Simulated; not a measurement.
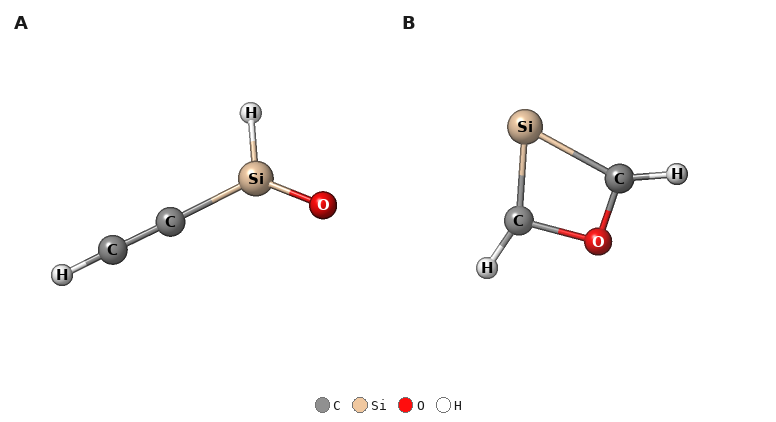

2 stationary structures of one formula. Geometries: PBE0-D4/def2-TZVP. Electronic energies: RHF-CCSD(T) (frozen core)/def2-TZVPP, without zero-point energy. No frequency run is at hand to confirm each as a minimum.

**Which is lowest in energy, and by how much?**

A is lowest (Cs); B lies 3.443 eV above it (Cs).

Give E(B) − E(A) in eV at these levels too: PBE-D4/def2-TZVPP; PBE0-D4/def2-TZVPP; r2SCAN-D4/def2-TZVPP; PBE0-D4/def2-TZVP; ωB97M-V/def2-TZVPP; RHF-CCSD(T) (frozen core)/def2-TZVPP; B3LYP-D4/def2-TZVPP.

```json
{"level": "PBE-D4/def2-TZVPP", "E(B) − E(A) (eV)": "+3.250"}
{"level": "PBE0-D4/def2-TZVPP", "E(B) − E(A) (eV)": "+3.275"}
{"level": "r2SCAN-D4/def2-TZVPP", "E(B) − E(A) (eV)": "+3.566"}
{"level": "PBE0-D4/def2-TZVP", "E(B) − E(A) (eV)": "+3.275"}
{"level": "ωB97M-V/def2-TZVPP", "E(B) − E(A) (eV)": "+3.349"}
{"level": "RHF-CCSD(T) (frozen core)/def2-TZVPP", "E(B) − E(A) (eV)": "+3.443"}
{"level": "B3LYP-D4/def2-TZVPP", "E(B) − E(A) (eV)": "+3.555"}
```

Cost: 14 timed runs behind this (inputs of 6 atoms) needed 1.4 to 31 s of wall time each (median 3.5 s), on 2 threads of Arm Neoverse V1. The hosts were shared with other jobs. The program was a development build.
